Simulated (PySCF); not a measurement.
**CaGe (charge +1, quartet): density, localisation and related maps**

| atom | x (Å) | y (Å) | z (Å) |
| --- | --- | --- | --- |
| Ca | 0.0000 | 0.0000 | -1.7603 |
| Ge | 0.0000 | 0.0000 | 0.9517 |

Theory: PBE0/pcseg-1, non-relativistic, at a bond length of 2.712 Å in PySCF 2.14.0.

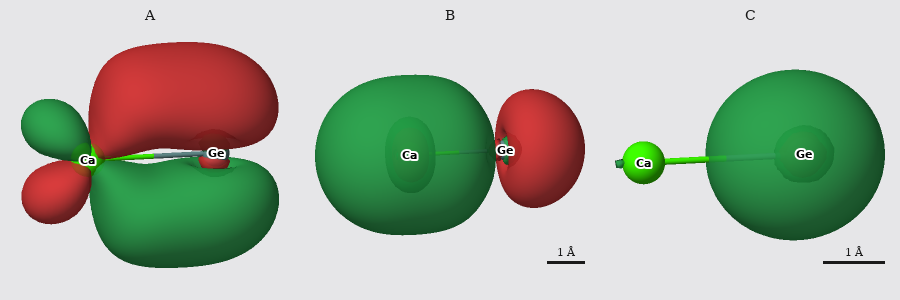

Figure 1. Three frontier β-spin orbitals, each drawn at the value that holds 80 % of its norm (green and red are the two phases), in no order; of a degenerate pair one member is drawn.

Question: Label each orbital by symmetry, say whether it is occupied, and order them by energy.

Answer: Orbital C: σ, occupied in this spin, −15.23 eV; mainly on Ge (95 %).
Orbital B: σ, empty in this spin, −7.27 eV; shared between the atoms (Ca 60 %, Ge 40 %).
Orbital A: π, empty in this spin, −6.43 eV; bonding, with no node between the atoms.

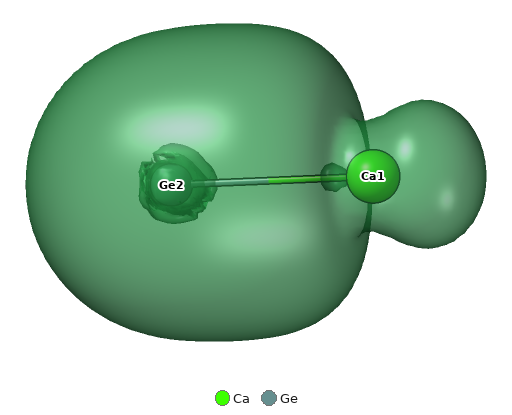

Figure 2. Isosurfaces of the spin density at +0.015 (green) and −0.015 e/Å³ (red), seen from one side.

Question: Which atoms carry the spin?

Answer: The unpaired spin (3 electrons) lies mostly on Ge2 (about 2.2) and Ca1 (about 0.8), in electrons by Hirshfeld's partition.

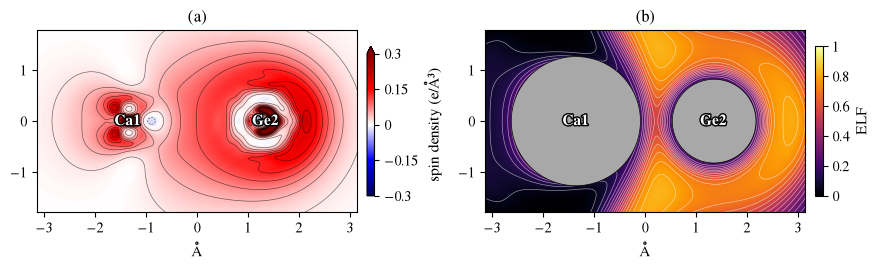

Figure 3. (a) spin density (α minus β); (b) electron localisation function on a plane that holds the molecular axis. Grey discs cover the atomic cores in the ELF map.

Question: Interpret the plot.

Answer: The plane passes through Ca and Ge nuclei. Ca–Ge (2.71 Å): the ELF peaks at about 0.55 in the valence shell of Ge, 1.2 Å from its nucleus, and is about 0.30 at the midpoint.
